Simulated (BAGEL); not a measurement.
# CH6FNSi (SMILES NC(F)[SiH3]): B3LYP/cc-pVDZ (density fitting with qzvpp-jkfit)

Aim: the energy change on altering one bond length of CH6FNSi at B3LYP/cc-pVDZ (density fitting with qzvpp-jkfit), from 2 runs. 

The calculation is run with BAGEL 1.2.2.

6 further runs of the same task are left out: 5 that didn't finish, 1 set aside as unsound or not needed.

## (1) Starting point

CH6FNSi has 10 atoms, charge 0, and is taken as a singlet. As SMILES, `NC(F)[SiH3]`. Geometry: relaxed at PBE0-D4/def2-TZVP. This is one conformer, not always the lowest.

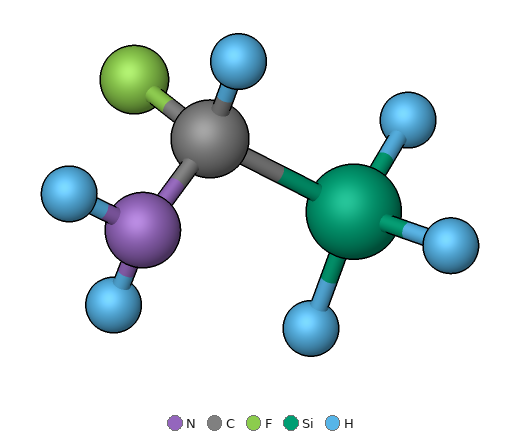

Viewed from a chosen angle; nitrogen purple, carbon grey, fluorine green, silicon teal, hydrogen blue.

## (2) A single-point energy at B3LYP/cc-pVDZ (density fitting with qzvpp-jkfit)

input.json

```json
{ "bagel" : [

{
  "title" : "molecule",
  "basis" : "cc-pvdz.json",
  "df_basis" : "qzvpp-jkfit",
  "angstrom" : true,
  "geometry" : [
    { "atom" : "N", "xyz" : [      -0.709300,       1.106200,      -0.683700 ] },
    { "atom" : "C", "xyz" : [       0.455500,       0.478500,      -0.215300 ] },
    { "atom" : "F", "xyz" : [       1.309800,       0.039200,      -1.266300 ] },
    { "atom" : "Si", "xyz" : [       0.043500,      -1.040200,       0.858700 ] },
    { "atom" : "H", "xyz" : [      -1.314600,       0.492200,      -1.210300 ] },
    { "atom" : "H", "xyz" : [      -0.533600,       1.953500,      -1.206700 ] },
    { "atom" : "H", "xyz" : [       1.050900,       1.206200,       0.345400 ] },
    { "atom" : "H", "xyz" : [      -0.942300,      -1.872100,       0.117600 ] },
    { "atom" : "H", "xyz" : [      -0.551100,      -0.588800,       2.142400 ] },
    { "atom" : "H", "xyz" : [       1.274200,      -1.825900,       1.121100 ] }
  ]
},

{ "title" : "ks", "xc_func" : "b3lyp" },

{ "title" : "print", "file" : "orbitals.molden", "orbitals" : true }

]}
```

The basis set cc-pVDZ is read from a file made from the Basis Set Exchange's data (not shown).

Launch:

```
$ BAGEL_NUM_THREADS=1 BAGEL input.json > input.out
```

What it wrote:

```text
* using 1 threads per process

  ===============================================================
  ===============================================================

  *** Geometry ***

  { "atom" : "N", "xyz" : [     -1.340383,      2.090415,     -1.292006 ] },
  { "atom" : "C", "xyz" : [      0.860770,      0.904234,     -0.406858 ] },
  { "atom" : "F", "xyz" : [      2.475163,      0.074077,     -2.392960 ] },
  { "atom" : "Si", "xyz" : [      0.082203,     -1.965693,      1.622708 ] },
  { "atom" : "H", "xyz" : [     -2.484234,      0.930123,     -2.287136 ] },
  { "atom" : "H", "xyz" : [     -1.008358,      3.691580,     -2.280333 ] },
  { "atom" : "H", "xyz" : [      1.985913,      2.279388,      0.652711 ] },
  { "atom" : "H", "xyz" : [     -1.780689,     -3.537756,      0.222232 ] },
  { "atom" : "H", "xyz" : [     -1.041428,     -1.112671,      4.048549 ] },
  { "atom" : "H", "xyz" : [      2.407889,     -3.450451,      2.118572 ] },

  Number of auxiliary basis functions:      465

  Since a DF basis is specified, we compute 2- and 3-index integrals:
    o Being stored without compression. Storage requirement is 0.030 GB

  Number of basis functions:       90
  Number of electrons      :       42

    * METHOD: MOLECULE                             0.17

  *** Kohn-Sham DFT ***

    * Removing 18226 points whose weight is below 1.00e-10
    * Grid points: 130834

  === Nuclear Repulsion ===
   174.1751272621

       - DIIS with orbital gradients will be used.

  === KS iteration (b3lyp / cc-pvdz.json) ===
      0       -455.61655849          0.10875695           0.40
      1       -422.18684681          0.15296681           0.39
      2       -367.58437120          0.21563911           0.39
      3       -471.81915832          0.09166655           0.39
      4       -484.86645463          0.03754376           0.39
      5       -479.28539088          0.08541975           0.39
      6       -485.75389270          0.00783737           0.38
      7       -485.79982999          0.00397651           0.42
      8       -485.80775164          0.00208164           0.41
      9       -485.81018804          0.00078307           0.40
     10       -485.81055762          0.00014600           0.39
     11       -485.81057154          0.00001945           0.38
     12       -485.81057174          0.00000501           0.39
     13       -485.81057175          0.00000183           0.40
     14       -485.81057175          0.00000072           0.39
     15       -485.81057176          0.00000018           0.39
     16       -485.81057176          0.00000008           0.39
     17       -485.81057176          0.00000002           0.38
     18       -485.81057176          0.00000000           0.38
    * SCF iteration converged.

    * Permanent dipole moment:
           (    0.371488,    -0.355862,     0.008465) a.u.

    * METHOD: KS                                   8.14

    * METHOD: PRINT                                0.01

  ===============================================================
```

Run time: 8.7 s. Hardware: 1 thread of Intel Xeon 6975P-C (Granite Rapids), shared host; peak memory 0.53 GiB.

## (3) The distorted shape at the same level

job.json

```json
{ "bagel": [

{
  "title": "molecule",
  "basis": "cc-pvdz.json",
  "df_basis": "qzvpp-jkfit",
  "angstrom": "true",
  "geometry": [
    { "atom": "N", "xyz": [   -1.641118,    1.608348,   -1.058411 ] },
    { "atom": "C", "xyz": [    0.455500,    0.478500,   -0.215300 ] },
    { "atom": "F", "xyz": [    1.309800,    0.039200,   -1.266300 ] },
    { "atom": "Si", "xyz": [    0.043500,   -1.040200,    0.858700 ] },
    { "atom": "H", "xyz": [   -2.246418,    0.994348,   -1.585011 ] },
    { "atom": "H", "xyz": [   -1.465418,    2.455648,   -1.581411 ] },
    { "atom": "H", "xyz": [    1.050900,    1.206200,    0.345400 ] },
    { "atom": "H", "xyz": [   -0.942300,   -1.872100,    0.117600 ] },
    { "atom": "H", "xyz": [   -0.551100,   -0.588800,    2.142400 ] },
    { "atom": "H", "xyz": [    1.274200,   -1.825900,    1.121100 ] }
  ]
},
{
  "title": "ks",
  "xc_func": "b3lyp"
},
{
  "title": "print",
  "file": "orbitals.molden",
  "orbitals": "true"
}

]}
```

The basis set cc-pVDZ is read from a file made from the Basis Set Exchange's data (not shown).

Launch:

```
$ BAGEL_NUM_THREADS=1 BAGEL job.json > job.out
```

What it wrote:

```text
* using 1 threads per process

  ===============================================================
  ===============================================================

  *** Geometry ***

  { "atom" : "N", "xyz" : [     -3.101264,      3.039337,     -2.000107 ] },
  { "atom" : "C", "xyz" : [      0.860770,      0.904234,     -0.406858 ] },
  { "atom" : "F", "xyz" : [      2.475163,      0.074077,     -2.392960 ] },
  { "atom" : "Si", "xyz" : [      0.082203,     -1.965693,      1.622708 ] },
  { "atom" : "H", "xyz" : [     -4.245115,      1.879045,     -2.995237 ] },
  { "atom" : "H", "xyz" : [     -2.769239,      4.640502,     -2.988434 ] },
  { "atom" : "H", "xyz" : [      1.985913,      2.279388,      0.652711 ] },
  { "atom" : "H", "xyz" : [     -1.780689,     -3.537756,      0.222232 ] },
  { "atom" : "H", "xyz" : [     -1.041428,     -1.112671,      4.048549 ] },
  { "atom" : "H", "xyz" : [      2.407889,     -3.450451,      2.118572 ] },

  Number of auxiliary basis functions:      465

  Since a DF basis is specified, we compute 2- and 3-index integrals:
    o Being stored without compression. Storage requirement is 0.030 GB

  Number of basis functions:       90
  Number of electrons      :       42

    * METHOD: MOLECULE                             0.17

  *** Kohn-Sham DFT ***

    * Removing 16214 points whose weight is below 1.00e-10
    * Grid points: 132846

  === Nuclear Repulsion ===
   153.6160295556

       - DIIS with orbital gradients will be used.

  === KS iteration (b3lyp / cc-pvdz.json) ===
      0       -453.57634141          0.08296298           0.41
      1       -375.03769673          0.12595935           0.40
      2       -438.73599234          0.15913434           0.40
      3       -462.04263825          0.07723670           0.39
      4       -475.78024808          0.09307610           0.40
      5       -484.69100525          0.03417247           0.40
      6       -485.10154840          0.02520939           0.39
      7       -485.23790304          0.02002062           0.39
      8       -485.41976117          0.01627190           0.39
      9       -485.26694001          0.02014240           0.39
     10       -485.64237486          0.00356476           0.39
     11       -485.64946089          0.00136081           0.39
     12       -485.65047972          0.00058507           0.39
     13       -485.65075530          0.00016019           0.38
     14       -485.65077054          0.00006832           0.39
     15       -485.65077300          0.00004780           0.39
     16       -485.65077473          0.00000788           0.38
     17       -485.65077477          0.00000273           0.39
     18       -485.65077478          0.00000067           0.39
     19       -485.65077478          0.00000051           0.39
     20       -485.65077478          0.00000012           0.39
     21       -485.65077478          0.00000004           0.39
     22       -485.65077478          0.00000003           0.39
     23       -485.65077478          0.00000001           0.39
    * SCF iteration converged.

    * Permanent dipole moment:
           (   -0.129524,     0.069803,    -0.159213) a.u.

    * METHOD: KS                                  10.12

    * METHOD: PRINT                                0.01

  ===============================================================
```

Wall time 11 s (1 thread of Intel Xeon 6975P-C (Granite Rapids), shared host); peak memory 0.54 GiB.

## (4) Summary of results

At B3LYP/cc-pVDZ (density fitting with qzvpp-jkfit):

| quantity | value |
| --- | --- |
| first shape: total energy | -485.81057 Eh |
| first shape: dipole moment | 1.31 D |
| first shape: HOMO energy | -7.36 eV |
| first shape: LUMO energy | 0.88 eV |
| first shape: HOMO–LUMO gap | 8.24 eV |
| distorted shape: total energy | -485.65077 Eh |
| distorted shape: dipole moment | 0.55 D |
| distorted shape: HOMO energy | -6.05 eV |
| distorted shape: LUMO energy | -3.15 eV |
| distorted shape: HOMO–LUMO gap | 2.91 eV |
| energy change with the N1–C2 bond stretched from 1.404 to 2.526 Å | 4.348 eV |

In words: One bond (distorted shape) is far stretched, which a spin-restricted single reference describes badly; a broken-symmetry solution may lie lower. With the N1–C2 bond stretched from 1.404 to 2.526 Å the energy rises by 4.35 eV (420 kJ/mol). The first shape isn't relaxed at this level, so the change isn't measured from a minimum. A restricted reference can't describe the breaking bond well at this length.
